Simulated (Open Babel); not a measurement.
**Run report: C$_{4}$H$_{8}$F$_{2}$, geometry relaxation**

- system: C$_{4}$H$_{8}$F$_{2}$
- method: GAFF (Open Babel 3.2.1)

The geometry: force field.

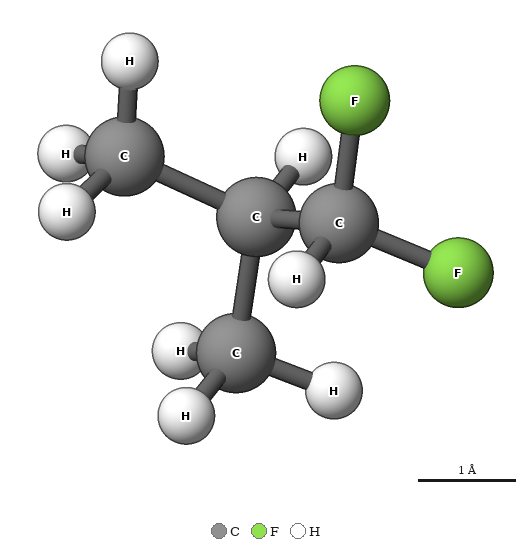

Fig. 1: The structure as given in the input (ball-and-stick view, seen at a tilt). Bond lengths as drawn: C–C 1.53 to 1.54 Å, C–F 1.37 Å and C–H 1.05 to 1.11 Å.

Key numbers

```csv
quantity,value
outcome,converged
total energy,0.001932 hartree
hardware,"1 thread of AMD EPYC (Zen 5), 128 GiB of memory available, shared host"
peak memory,0.071 GiB
```

Input file (ff.py)
```python
import json, sys
from openbabel import openbabel as ob, pybel

m = next(pybel.readfile("sdf", "mol.sdf"))
start = [list(a.coords) for a in m.atoms]
symbols = [ob.GetSymbol(a.atomicnum) for a in m.atoms]
print("formula", m.formula, " perceived SMILES", m.write("can").split()[0])

ff = ob.OBForceField.FindForceField("GAFF")
if not ff.Setup(m.OBMol):
    sys.exit("force field parameters are missing for this molecule")
unit = ff.GetUnit()
to_kcal = 1.0 if unit.startswith("kcal") else 1 / 4.184
e0 = ff.Energy()
print(f"start energy {e0:.5f} {unit}")
ff.WeightedRotorSearch(50, 50)
print(f"after the rotor search {ff.Energy():.5f} {unit}")
path = []
ff.ConjugateGradientsInitialize(2500, 1e-06)
step, going = 0, True
while going and step < 2500:
    going = ff.ConjugateGradientsTakeNSteps(100)
    step += 100
    ff.GetCoordinates(m.OBMol)
    path.append((step, ff.Energy() * to_kcal, [list(a.coords) for a in m.atoms]))
    print(f"step {step:5d}  E = {ff.Energy():12.5f} {unit}")
done = step < 2500
print("converged" if done else "step limit reached")
terms = dict(bond=ff.E_Bond(), angle=ff.E_Angle(), stretch_bend=ff.E_StrBnd(), torsion=ff.E_Torsion(), out_of_plane=ff.E_OOP(), van_der_waals=ff.E_VDW(), electrostatic=ff.E_Electrostatic())
for k, e in terms.items():
    print(f"{k:<15} {e:12.5f} {unit}")
print(f"{'total':<15} {ff.Energy():12.5f} {unit}")
print(m.write("xyz"))
out = dict(symbols=symbols, start=start, start_energy=e0 * to_kcal, energy=ff.Energy() * to_kcal, energy_term_names=list(terms), energy_terms=[e * to_kcal for e in terms.values()])
out.update(final=[list(a.coords) for a in m.atoms], path=path, success=done)
json.dump(out, open("results.json", "w"))
```

File mol.sdf
```

     RDKit          3D

 14 13  0  0  0  0  0  0  0  0999 V2000
   -0.8569   -0.0756    1.1896 C   0  0  0  0  0  0  0  0  0  0  0  0
    0.2433    0.2820    0.1822 C   0  0  0  0  0  0  0  0  0  0  0  0
    1.0566   -0.9805   -0.1530 C   0  0  0  0  0  0  0  0  0  0  0  0
   -0.3748    0.8538   -1.0916 C   0  0  0  0  0  0  0  0  0  0  0  0
    0.6312    1.1586   -1.9635 F   0  0  0  0  0  0  0  0  0  0  0  0
   -1.0593    2.0090   -0.8004 F   0  0  0  0  0  0  0  0  0  0  0  0
   -0.4481   -0.4552    2.0919 H   0  0  0  0  0  0  0  0  0  0  0  0
   -1.5453   -0.8304    0.7820 H   0  0  0  0  0  0  0  0  0  0  0  0
   -1.3909    0.8749    1.4069 H   0  0  0  0  0  0  0  0  0  0  0  0
    0.9128    1.0035    0.5918 H   0  0  0  0  0  0  0  0  0  0  0  0
    0.4543   -1.8031   -0.5884 H   0  0  0  0  0  0  0  0  0  0  0  0
    1.4824   -1.3859    0.7602 H   0  0  0  0  0  0  0  0  0  0  0  0
    1.8558   -0.8138   -0.8169 H   0  0  0  0  0  0  0  0  0  0  0  0
   -1.0348    0.1767   -1.5833 H   0  0  0  0  0  0  0  0  0  0  0  0
  2  1  1  0
  3  2  1  0
  4  2  1  0
  5  4  1  0
  6  4  1  0
  7  1  1  0
  8  1  1  0
  9  1  1  0
 10  2  1  0
 11  3  1  0
 12  3  1  0
 13  3  1  0
 14  4  1  0
M  END
$$$$
```

Run as:
```bash
python ff.py
```

Output
```
formula C4H8F2  perceived SMILES CC(C(F)F)C
start energy 21.22197 kJ/mol
after the rotor search 5.07268 kJ/mol
step   100  E =      5.07268 kJ/mol
converged
bond                 0.51125 kJ/mol
angle                1.02738 kJ/mol
stretch_bend         0.00000 kJ/mol
torsion              0.07498 kJ/mol
out_of_plane         0.00000 kJ/mol
van_der_waals        6.05436 kJ/mol
electrostatic       -2.59529 kJ/mol
total                5.07268 kJ/mol
14

C         -0.85231       -0.05574        1.22112
C          0.23405        0.26139        0.16896
C          1.04856       -1.01441       -0.14196
C         -0.39989        0.83822       -1.12076
F          0.55351        1.15699       -2.01509
F         -1.06778        1.97500       -0.85230
H         -0.40035       -0.46455        2.12785
H         -1.56734       -0.78560        0.83382
H         -1.39966        0.84792        1.49916
H          0.91238        1.00860        0.58941
H          0.41185       -1.78370       -0.58553
H          1.49143       -1.41878        0.77123
H          1.86116       -0.79652       -0.83891
H         -1.09601        0.12801       -1.59173
```

Cost: the Open Babel run behind this (14 atoms in its input) took 0.08 s of wall time on one thread of AMD EPYC 9R45 (Zen 5). The machine was shared with other jobs.
